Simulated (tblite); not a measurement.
**Polarizability calculation, with input and output: CH8ClNSi2**

CH8ClNSi2, SMILES NC([SiH3])[SiH2]Cl, computed with GFN1-xTB, R-SCC (tblite 0.8.0).

The geometry: force field.

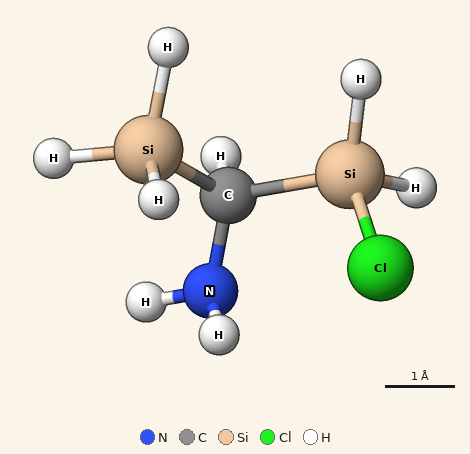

**Figure 1.** The structure as given in the input (ball-and-stick view, seen at a tilt).

Input (script.py)
```python
# GFN1-xTB finite-field polarizability
import json
import numpy as np
from tblite.interface import Calculator
from tblite.library import ffi
from tblite.interface import symbols_to_numbers

symbols = list(map(str, np.loadtxt("molecule.xyz", skiprows=2, usecols=0, dtype=str, ndmin=1)))
numbers = np.array(symbols_to_numbers(symbols))
positions = np.loadtxt("molecule.xyz", skiprows=2, usecols=(1, 2, 3), ndmin=2) / 0.5291772

def dipole(field):
    tb = Calculator("GFN1-xTB", numbers, positions, charge=0, uhf=0)
    tb.set("verbosity", 0)
    tb.set("accuracy", 0.1)
    tb.add("electric-field", ffi.new("double[3]", list(field)))
    return tb.singlepoint()

F = 0.03  # field step, atomic units
res = dipole([0.0, 0.0, 0.0])
alpha = np.array([(dipole(F * v).get('dipole') - dipole(-F * v).get('dipole')) / (2 * F) for v in np.eye(3)])
print(f"E = {res.get('energy'):.8f} Eh")
print("polarizability tensor (bohr^3)")
for row in alpha:
    print("".join(f"{v:12.4f}" for v in row))
w = np.linalg.eigvalsh((alpha + alpha.T) / 2)
print("principal values", np.round(w, 3), " isotropic %.3f" % w.mean())
out = {k: np.asarray(res.get(k)).tolist() for k in ("energy", "gradient", "charges", "dipole", "orbital-energies", "orbital-occupations")}
out.update(symbols=symbols, positions=(positions * 0.529177210903).tolist(), alpha=alpha.tolist())
json.dump(out, open("results.json", "w"))
```

File molecule.xyz
```
13

N     -1.051000     0.741200    -1.114400
C     -0.646800     0.108500     0.110500
Si     0.128800    -1.545600    -0.210600
Si     0.700600     1.112700     1.063700
Cl     2.111400     1.784900    -0.194900
H     -0.318900     0.958700    -1.771800
H     -1.744100     0.203300    -1.623300
H     -1.481600    -0.019700     0.743500
H      0.538100    -2.205300     1.115000
H      1.352900    -1.420600    -1.054300
H     -0.818100    -2.422700    -0.884400
H      1.293600     0.336000     2.176200
H     -0.044600     2.333900     1.659600
```

Machine: 1 thread of Intel Xeon (Granite Rapids), 16 GiB of memory available, shared host.

Command:
```bash
python script.py
```

Log
```
E = -17.64913223 Eh
polarizability tensor (bohr^3)
     86.3902      6.2056     -1.3748
      6.3264     92.7789     -1.5114
     -1.5077     -1.1998     86.5522
principal values [82.48  86.273 96.968]  isotropic 88.574
```

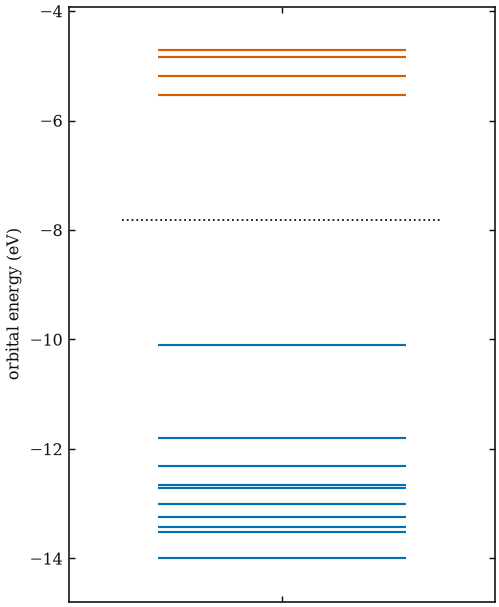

**Figure 2.** Orbital energies near the frontier; the dotted line parts filled from empty levels, and levels within 0.02 eV of each other stand side by side. Highest filled −10.11 eV, lowest empty −5.53 eV, 4.58 eV apart.

Key numbers

| quantity | value |
| --- | --- |
| outcome | converged |
| total energy | −17.649132 hartree |
| basis functions | 51 |
| largest force | 2.322 eV/Å |
| HOMO | −10.11 eV |
| LUMO | −5.53 eV |
| dipole moment | 1.32 D |
| peak memory | 0.067 GiB |

Remarks

Settings chosen away from the usual ones: displacement. These settings are looser than, or depart from, a standard set-up, so the numbers are not reference values for this system.

Cost: the tblite run behind this (13 atoms in its input) took 0.14 s (wall time) on one thread of Intel Xeon 6975P-C (Granite Rapids). The machine was shared with other jobs, which can slow a run.
